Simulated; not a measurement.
# 2H-MoS₂ 3 layers, 3R (AB) from above and from the side

2H-MoS₂ 3 layers, 3R (AB); a = 3.153 Å in the plane. Cell and atoms were relaxed with PBE with D3(BJ) dispersion.

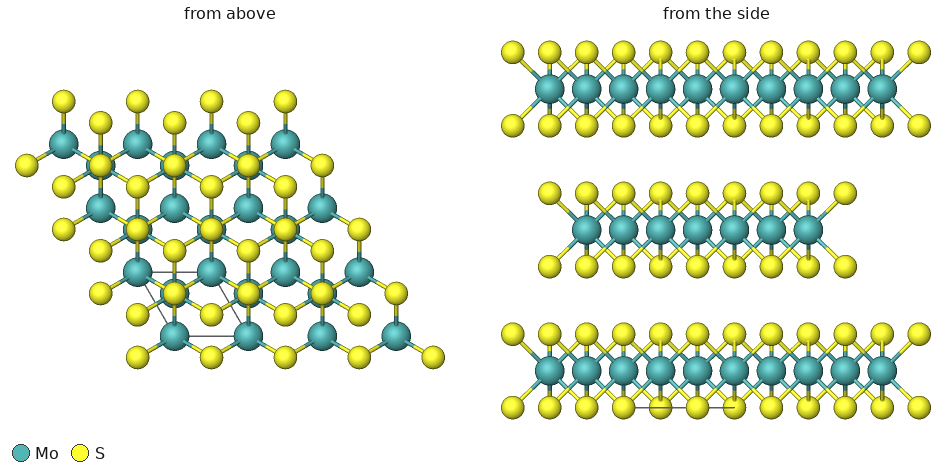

Three layers lie on one another. The gap between them, from the highest nuclei of one to the lowest of the next, measures 2.88 Å, and no bonds cross it. The closest atoms on its two sides are 3.41 Å apart. Around each Mo lie six S, at the corners of a trigonal prism, 2.40 Å away. Seen from above, the lower neighbours of Mo hide right under the upper ones, as in any trigonal prism that stands upright.

The run (cell relaxation, PBE-D3(BJ), MoS2, 9 atoms, k-mesh 12×12×1, cutoff 420 eV) took 98 s on 4 threads of Arm Neoverse V1, shared host.
